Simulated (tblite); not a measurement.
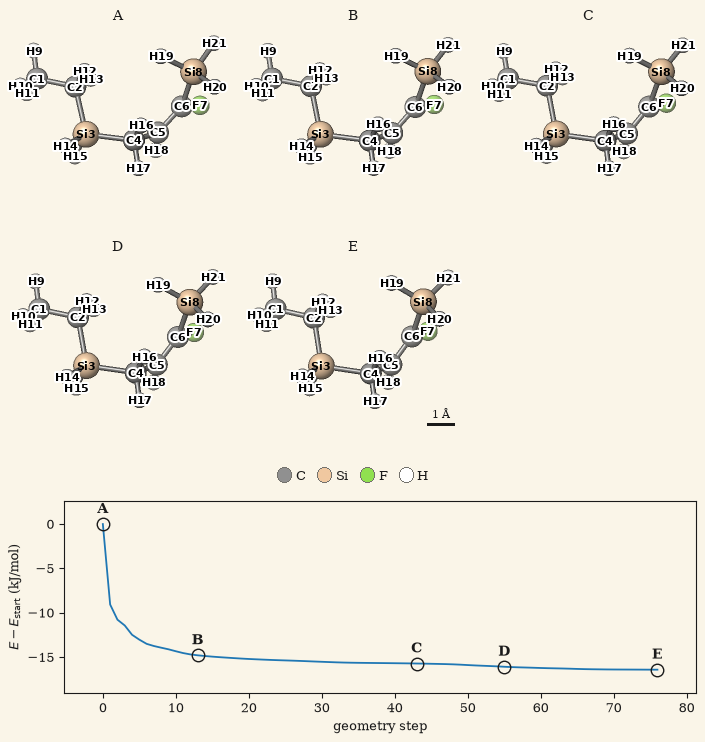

Frames of a relaxation of C5H13FSi2, marked on the history of the run. Style: ball-and-stick. Shown face on.

Level of theory: GFN2-xTB geometry optimisation, gas phase (tblite 0.8.0). 

Q: What happens along the run?

A: Over 76 geometry steps the energy falls by 16.4 kJ/mol. The largest move after the best rigid fit is that of H20, 0.40 Å. By element the largest moves are H 0.40 Å, F 0.34 Å, Si 0.20 Å, C 0.19 Å. Among the contacts that change: Si3–C4 1.870 → 1.917 Å, C6–Si8 1.846 → 1.891 Å, C4–C5 1.510 → 1.480 Å, Si8–H21 1.480 → 1.460 Å. Bond angles that change, for instance: C6–Si8–H21 111.1° → 107.0°, Si3–C4–C5 114.7° → 110.8°, C4–C5–C6 128.1° → 124.3°. The run took 1.2 s on 1 thread of Arm Neoverse N1 (shared host). From step 0 to 13: H16 moves most (0.10 Å), energy −14.8 kJ/mol. From step 13 to 43: F7 moves most (0.14 Å), energy −0.92 kJ/mol. From step 43 to 55: H20 moves most (0.15 Å), energy −0.36 kJ/mol. From step 55 to 76: H20 moves most (0.14 Å), energy −0.33 kJ/mol.
